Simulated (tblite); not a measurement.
# Run report: CH5GaS, geometry relaxation (part 1 of 2)

System: CH5GaS.
Method: GFN1-xTB, R-SCC (tblite 0.8.0).

The geometry comes from this level: PBE0-D4/def2-TZVP.

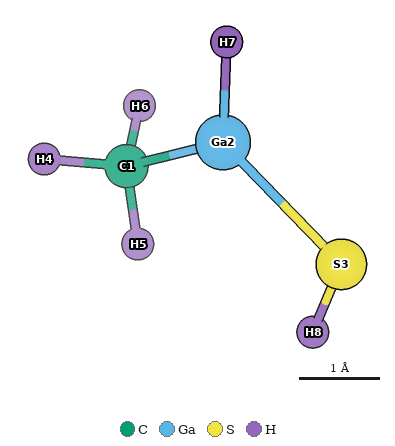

The structure as given in the input (ball-and-stick view, seen at a tilt; atoms are numbered from 1 in the order of the input). Sticks mark near contacts.

The input (calc.py)
```python
"""GFN1-xTB geometry optimisation"""
import json
import numpy as np
from tblite.interface import Calculator
from tblite.interface import symbols_to_numbers
from scipy.optimize import minimize

symbols = list(map(str, np.loadtxt("start.xyz", skiprows=2, usecols=0, dtype=str, ndmin=1)))
numbers = np.array(symbols_to_numbers(symbols))
positions = np.loadtxt("start.xyz", skiprows=2, usecols=(1, 2, 3), ndmin=2) / 0.5291772

calc = Calculator("GFN1-xTB", numbers, positions, charge=0, uhf=0)
calc.set("verbosity", 0)
calc.set("accuracy", 0.01)
last, frames, energies, grads = [None], [], [], []

def fun(x):
    calc.update(x.reshape(-1, 3))
    last[0] = calc.singlepoint(last[0])
    return float(last[0].get('energy')), last[0].get('gradient').ravel()

def show(x):
    e, g = fun(x)
    frames.append(x.reshape(-1, 3).tolist())
    energies.append(e)
    grads.append(g.reshape(-1, 3).tolist())
    print(f"{len(energies) - 1:4d} {e:16.9f} {np.abs(g).max():12.3e} {np.linalg.norm(g):12.3e}")

print("step      energy/Eh       max grad     grad norm")
show(positions.ravel())
opt = minimize(fun, positions.ravel(), jac=True, method="BFGS", callback=show, options={"gtol": 3e-05, "maxiter": 500})
print("converged:", opt.success, "-", opt.message)
fun(opt.x)
wfn = last[0]
final = opt.x.reshape(-1, 3)
print("final geometry (angstrom)")
for s, p in zip(symbols, final * 0.529177210903):
    print(f"{s:<2} {p[0]:12.6f} {p[1]:12.6f} {p[2]:12.6f}")
print(f"Energy: {wfn.get('energy') * 627.5095:.8f} kcal/mol")
eps = np.atleast_2d(wfn.get("orbital-energies")) * 27.211386
occ = np.atleast_2d(wfn.get("orbital-occupations"))
filled = occ.sum(axis=0) if eps.shape[0] == 1 else occ[0]
homo = np.nonzero(filled > 0.5)[0].max()
print("  MO   occupation   energy/eV")
for i in range(max(0, homo - 4), min(eps.shape[1], homo + 5)):
    print(f"{i + 1:4d} {filled[i]:10.4f} {eps[0, i]:12.4f}")
mu = wfn.get("dipole") * 2.541746
print(f"|mu|: {np.linalg.norm(mu):.4f} D, components " + " ".join(f"{c:.4f}" for c in mu))
q = wfn.get("charges")
print("Charges:", " ".join(f"{s}{i + 1}={c:+.4f}" for i, (s, c) in enumerate(zip(symbols, q))))
out = {k: np.asarray(wfn.get(k)).tolist() for k in ("energy", "gradient", "charges", "dipole", "orbital-energies", "orbital-occupations")}
out.update(symbols=symbols, positions=(positions * 0.529177210903).tolist(), final=final.tolist(), frames=frames, step_energies=energies, grads=grads, success=bool(opt.success))
json.dump(out, open("results.json", "w"))
```

File start.xyz
```
8

C     -0.822600     0.630300    -0.510700
Ga     0.973600     0.037600     0.003700
S      1.217500    -1.725900     1.309100
H     -0.967200     1.675400    -0.226100
H     -1.600900     0.027200    -0.042900
H     -0.936300     0.569300    -1.596000
H      2.326300     0.695600    -0.424400
H     -0.098200    -1.966600     1.431400
```

Machine: 1 thread of Intel Xeon @ 2.50GHz (Skylake/Cascade Lake), 189 GiB of memory available, shared host.

Command:
```bash
python calc.py
```

Log
```
step      energy/Eh       max grad     grad norm
   0     -9.854475136    1.874e-02    2.526e-02
   1     -9.855002874    1.288e-02    1.703e-02
   2     -9.855534028    3.476e-03    9.886e-03
   3     -9.855650401    3.558e-03    9.411e-03
   4     -9.855833968    3.283e-03    7.579e-03
   5     -9.855977574    2.560e-03    5.739e-03
   6     -9.856013818    1.720e-03    4.214e-03
   7     -9.856040483    8.545e-04    1.638e-03
   8     -9.856043472    4.351e-04    1.023e-03
   9     -9.856045086    3.723e-04    9.823e-04
  10     -9.856047435    5.379e-04    1.287e-03
  11     -9.856051323    9.302e-04    1.692e-03
  12     -9.856057410    1.173e-03    1.920e-03
  13     -9.856063551    9.717e-04    1.503e-03
  14     -9.856065693    4.532e-04    8.453e-04
  15     -9.856066644    2.546e-04    5.366e-04
  16     -9.856067085    2.797e-04    5.491e-04
  17     -9.856067741    3.888e-04    5.774e-04
  18     -9.856068369    3.305e-04    4.951e-04
  19     -9.856068748    1.507e-04    3.423e-04
  20     -9.856068924    1.242e-04    2.851e-04
  21     -9.856069070    1.643e-04    2.970e-04
  22     -9.856069280    2.223e-04    3.343e-04
  23     -9.856069518    1.975e-04    3.269e-04
  24     -9.856069688    9.925e-05    2.358e-04
  25     -9.856069760    6.134e-05    1.381e-04
  26     -9.856069785    5.088e-05    9.364e-05
  27     -9.856069799    4.076e-05    8.406e-05
  28     -9.856069813    5.829e-05    9.355e-05
  29     -9.856069833    6.754e-05    1.110e-04
  30     -9.856069858    5.799e-05    1.162e-04
  31     -9.856069881    3.640e-05    8.924e-05
  32     -9.856069893    2.367e-05    5.702e-05
converged: True - Optimization terminated successfully.
final geometry (angstrom)
C     -0.818085     0.641782    -0.518874
Ga     1.028367     0.024733     0.015091
S      1.205345    -1.744109     1.323236
H     -1.011442     1.683141    -0.238100
H     -1.602312     0.036319    -0.052063
H     -0.976357     0.584516    -1.601934
H      2.357910     0.702623    -0.430037
H     -0.091225    -1.986105     1.446781
Energy: -6184.77749025 kcal/mol
  MO   occupation   energy/eV
   5     2.0000     -13.7149
   6     2.0000     -13.7010
   7     2.0000     -11.7975
   8     2.0000     -11.3449
   9     2.0000     -11.3189
  10     0.0000      -4.9825
  11     0.0000      -4.3295
  12     0.0000      -3.8542
  13     0.0000      -3.0784
|mu|: 2.1978 D, components -1.8489 0.9171 -0.7555
Charges: C1=-0.2160 Ga2=+0.3054 S3=-0.2313 H4=+0.0422 H5=+0.0346 H6=+0.0424 H7=-0.1180 H8=+0.1408
```

Trajectory as extended XYZ (Å, eV, eV/Å), 33 frames, from step=0 to step=32
```
8
Properties=species:S:1:pos:R:3:forces:R:3 step=0 energy=-268.15393
C    -0.8226    0.6303   -0.5107   -0.2502   0.1739  -0.1377
Ga    0.9736    0.0376    0.0037    0.9637  -0.2552   0.2272
S     1.2175   -1.7259    1.3091   -0.4832  -0.0989   0.0540
H    -0.9672    1.6754   -0.2261   -0.1997   0.0572  -0.0305
H    -1.6009    0.0272   -0.0429   -0.1746   0.0316  -0.0279
H    -0.9363    0.5693   -1.5960   -0.1903   0.0390  -0.0594
H     2.3263    0.6956   -0.4244   -0.0650   0.0387  -0.0322
H    -0.0982   -1.9666    1.4314    0.3994   0.0138   0.0066
8
Properties=species:S:1:pos:R:3:forces:R:3 step=1 energy=-268.16829
C    -0.8252    0.6321   -0.5121   -0.0678   0.0720  -0.0564
Ga    0.9835    0.0350    0.0060    0.6624  -0.1830   0.1614
S     1.2125   -1.7269    1.3097   -0.2664  -0.1052   0.0675
H    -0.9693    1.6760   -0.2264   -0.2022   0.0816  -0.0280
H    -1.6027    0.0275   -0.0432   -0.1543   0.0428  -0.0364
H    -0.9383    0.5697   -1.5966   -0.1919   0.0418  -0.0795
H     2.3256    0.6960   -0.4247    0.0145   0.0627  -0.0466
H    -0.0941   -1.9665    1.4315    0.2058  -0.0127   0.0180
8
Properties=species:S:1:pos:R:3:forces:R:3 step=2 energy=-268.18274
C    -0.8278    0.6346   -0.5141    0.1697  -0.0540   0.0461
Ga    1.0054    0.0290    0.0114    0.1038  -0.0573   0.0455
S     1.2035   -1.7303    1.3118    0.1547  -0.1110   0.0891
H    -0.9757    1.6785   -0.2273   -0.1787   0.0563  -0.0371
H    -1.6077    0.0289   -0.0443   -0.0784   0.0739  -0.0601
H    -0.9444    0.5710   -1.5991   -0.1697   0.0458  -0.0485
H     2.3259    0.6979   -0.4262    0.1679   0.1083  -0.0737
H    -0.0871   -1.9668    1.4320   -0.1692  -0.0620   0.0388
8
Properties=species:S:1:pos:R:3:forces:R:3 step=3 energy=-268.18591
C    -0.8266    0.6347   -0.5141    0.1622  -0.0474   0.0416
Ga    1.0118    0.0269    0.0131   -0.0003  -0.0274   0.0192
S     1.2031   -1.7323    1.3133    0.1763  -0.1151   0.0929
H    -0.9792    1.6797   -0.2280   -0.1530   0.0159  -0.0441
H    -1.6097    0.0300   -0.0453   -0.0406   0.0812  -0.0655
H    -0.9477    0.5719   -1.6002   -0.1459   0.0445  -0.0077
H     2.3278    0.6996   -0.4274    0.1830   0.1080  -0.0728
H    -0.0873   -1.9676    1.4326   -0.1816  -0.0597   0.0365
8
Properties=species:S:1:pos:R:3:forces:R:3 step=4 energy=-268.19090
C    -0.8234    0.6345   -0.5139    0.0967  -0.0158   0.0164
Ga    1.0210    0.0236    0.0159   -0.0950   0.0101  -0.0122
S     1.2042   -1.7367    1.3166    0.1216  -0.1132   0.0892
H    -0.9860    1.6812   -0.2295   -0.0996  -0.0494  -0.0517
H    -1.6129    0.0327   -0.0475    0.0215   0.0824  -0.0658
H    -0.9542    0.5736   -1.6015   -0.0958   0.0390   0.0573
H     2.3328    0.7033   -0.4299    0.1688   0.0895  -0.0598
H    -0.0894   -1.9693    1.4338   -0.1182  -0.0426   0.0266
8
Properties=species:S:1:pos:R:3:forces:R:3 step=5 energy=-268.19481
C    -0.8184    0.6343   -0.5135   -0.0187   0.0303  -0.0218
Ga    1.0310    0.0197    0.0191   -0.1316   0.0401  -0.0356
S     1.2070   -1.7439    1.3221   -0.0038  -0.0838   0.0623
H    -0.9958    1.6821   -0.2322   -0.0234  -0.1027  -0.0492
H    -1.6163    0.0374   -0.0512    0.0853   0.0612  -0.0483
H    -0.9635    0.5763   -1.6019   -0.0232   0.0266   0.1094
H     2.3415    0.7092   -0.4339    0.1048   0.0434  -0.0286
H    -0.0933   -1.9721    1.4357    0.0106  -0.0152   0.0118
8
Properties=species:S:1:pos:R:3:forces:R:3 step=6 energy=-268.19580
C    -0.8173    0.6345   -0.5135   -0.0354   0.0316  -0.0238
Ga    1.0317    0.0192    0.0194   -0.0884   0.0323  -0.0280
S     1.2079   -1.7465    1.3241   -0.0398  -0.0527   0.0379
H    -0.9983    1.6812   -0.2334   -0.0087  -0.0765  -0.0367
H    -1.6161    0.0391   -0.0527    0.0757   0.0357  -0.0282
H    -0.9659    0.5773   -1.6008   -0.0081   0.0203   0.0821
H     2.3448    0.7111   -0.4352    0.0623   0.0195  -0.0128
H    -0.0944   -1.9730    1.4363    0.0424  -0.0102   0.0095
8
Properties=species:S:1:pos:R:3:forces:R:3 step=7 energy=-268.19652
C    -0.8170    0.6350   -0.5139   -0.0187   0.0160  -0.0123
Ga    1.0301    0.0197    0.0191   -0.0118   0.0106  -0.0086
S     1.2080   -1.7491    1.3260   -0.0439  -0.0041   0.0019
H    -1.0001    1.6793   -0.2348   -0.0068  -0.0104  -0.0141
H    -1.6147    0.0409   -0.0541    0.0365  -0.0046   0.0032
H    -0.9677    0.5783   -1.5988   -0.0042   0.0123   0.0140
H     2.3481    0.7126   -0.4363    0.0099  -0.0076   0.0050
H    -0.0946   -1.9737    1.4368    0.0392  -0.0122   0.0108
8
Properties=species:S:1:pos:R:3:forces:R:3 step=8 energy=-268.19661
C    -0.8173    0.6352   -0.5141   -0.0031   0.0084  -0.0060
Ga    1.0294    0.0200    0.0188    0.0023   0.0046  -0.0035
S     1.2075   -1.7493    1.3261   -0.0213   0.0074  -0.0056
H    -1.0002    1.6789   -0.2351   -0.0110   0.0087  -0.0082
H    -1.6139    0.0409   -0.0541    0.0224  -0.0127   0.0096
H    -0.9676    0.5784   -1.5983   -0.0079   0.0105  -0.0059
H     2.3484    0.7126   -0.4362    0.0032  -0.0107   0.0070
H    -0.0941   -1.9739    1.4370    0.0155  -0.0162   0.0128
8
Properties=species:S:1:pos:R:3:forces:R:3 step=9 energy=-268.19665
C    -0.8175    0.6355   -0.5142    0.0063   0.0050  -0.0030
Ga    1.0291    0.0202    0.0186    0.0050   0.0025  -0.0018
S     1.2069   -1.7492    1.3260   -0.0002   0.0126  -0.0085
H    -1.0003    1.6789   -0.2353   -0.0135   0.0160  -0.0053
H    -1.6133    0.0407   -0.0540    0.0154  -0.0150   0.0113
H    -0.9677    0.5787   -1.5982   -0.0102   0.0092  -0.0140
H     2.3485    0.7124   -0.4361    0.0025  -0.0110   0.0072
H    -0.0936   -1.9742    1.4372   -0.0053  -0.0191   0.0141
8
Properties=species:S:1:pos:R:3:forces:R:3 step=10 energy=-268.19671
C    -0.8176    0.6359   -0.5145    0.0136   0.0029  -0.0011
Ga    1.0289    0.0204    0.0184    0.0053   0.0016  -0.0011
S     1.2063   -1.7490    1.3259    0.0232   0.0165  -0.0105
H    -1.0008    1.6791   -0.2357   -0.0149   0.0198  -0.0020
H    -1.6122    0.0403   -0.0536    0.0094  -0.0152   0.0114
H    -0.9681    0.5791   -1.5983   -0.0116   0.0069  -0.0188
H     2.3488    0.7120   -0.4358    0.0027  -0.0110   0.0072
H    -0.0931   -1.9749    1.4378   -0.0277  -0.0216   0.0149
8
Properties=species:S:1:pos:R:3:forces:R:3 step=11 energy=-268.19682
C    -0.8176    0.6366   -0.5151    0.0178   0.0022  -0.0004
Ga    1.0288    0.0209    0.0181    0.0048   0.0020  -0.0013
S     1.2054   -1.7486    1.3256    0.0453   0.0190  -0.0115
H    -1.0019    1.6796   -0.2365   -0.0149   0.0202   0.0025
H    -1.6103    0.0395   -0.0530    0.0036  -0.0127   0.0094
H    -0.9689    0.5800   -1.5986   -0.0119   0.0027  -0.0207
H     2.3495    0.7113   -0.4354    0.0032  -0.0109   0.0072
H    -0.0927   -1.9764    1.4389   -0.0478  -0.0224   0.0148
8
Properties=species:S:1:pos:R:3:forces:R:3 step=12 energy=-268.19698
C    -0.8175    0.6379   -0.5159    0.0170   0.0027  -0.0010
Ga    1.0287    0.0216    0.0175    0.0040   0.0038  -0.0023
S     1.2043   -1.7477    1.3251    0.0603   0.0185  -0.0106
H    -1.0041    1.6807   -0.2378   -0.0129   0.0159   0.0090
H    -1.6071    0.0380   -0.0520   -0.0023  -0.0060   0.0041
H    -0.9707    0.5816   -1.5993   -0.0106  -0.0043  -0.0186
H     2.3509    0.7101   -0.4346    0.0040  -0.0107   0.0070
H    -0.0924   -1.9793    1.4411   -0.0597  -0.0199   0.0125
8
Properties=species:S:1:pos:R:3:forces:R:3 step=13 energy=-268.19715
C    -0.8171    0.6398   -0.5172    0.0077   0.0046  -0.0033
Ga    1.0287    0.0227    0.0166    0.0030   0.0068  -0.0042
S     1.2034   -1.7466    1.3243    0.0500   0.0118  -0.0062
H    -1.0074    1.6822   -0.2395   -0.0078   0.0052   0.0159
H    -1.6026    0.0361   -0.0505   -0.0059   0.0052  -0.0048
H    -0.9732    0.5838   -1.6003   -0.0067  -0.0128  -0.0104
H     2.3529    0.7083   -0.4334    0.0051  -0.0098   0.0064
H    -0.0925   -1.9834    1.4442   -0.0454  -0.0110   0.0066
8
Properties=species:S:1:pos:R:3:forces:R:3 step=14 energy=-268.19721
C    -0.8169    0.6404   -0.5177    0.0004   0.0054  -0.0047
Ga    1.0288    0.0231    0.0163    0.0019   0.0074  -0.0046
S     1.2036   -1.7461    1.3241    0.0233   0.0055  -0.0028
H    -1.0086    1.6828   -0.2399   -0.0047  -0.0007   0.0160
H    -1.6012    0.0355   -0.0502   -0.0049   0.0092  -0.0080
H    -0.9742    0.5844   -1.6008   -0.0040  -0.0140  -0.0043
H     2.3537    0.7077   -0.4330    0.0060  -0.0088   0.0057
H    -0.0930   -1.9849    1.4453   -0.0180  -0.0040   0.0026
8
Properties=species:S:1:pos:R:3:forces:R:3 step=15 energy=-268.19724
C    -0.8168    0.6406   -0.5178   -0.0035   0.0049  -0.0047
Ga    1.0289    0.0233    0.0162    0.0004   0.0063  -0.0039
S     1.2041   -1.7459    1.3240   -0.0008   0.0016  -0.0009
H    -1.0089    1.6829   -0.2397   -0.0030  -0.0028   0.0131
H    -1.6011    0.0356   -0.0503   -0.0032   0.0089  -0.0078
H    -0.9745    0.5842   -1.6010   -0.0025  -0.0116  -0.0011
H     2.3539    0.7074   -0.4329    0.0070  -0.0077   0.0050
H    -0.0935   -1.9852    1.4455    0.0056   0.0004   0.0003
8
Properties=species:S:1:pos:R:3:forces:R:3 step=16 energy=-268.19725
C    -0.8168    0.6407   -0.5179   -0.0039   0.0035  -0.0036
Ga    1.0290    0.0234    0.0162   -0.0008   0.0046  -0.0028
S     1.2043   -1.7459    1.3240   -0.0101   0.0009  -0.0007
H    -1.0090    1.6829   -0.2393   -0.0026  -0.0024   0.0100
H    -1.6013    0.0359   -0.0505   -0.0026   0.0071  -0.0065
H    -0.9745    0.5839   -1.6010   -0.0021  -0.0086  -0.0005
H     2.3540    0.7073   -0.4328    0.0076  -0.0068   0.0044
H    -0.0936   -1.9852    1.4455    0.0144   0.0018  -0.0003
```

The tblite run behind this (8 atoms in its input) took 1.6 s of wall time on one thread of Intel Xeon at 2.5 GHz (Skylake/Cascade Lake). The machine was shared with other jobs, which can slow a run.
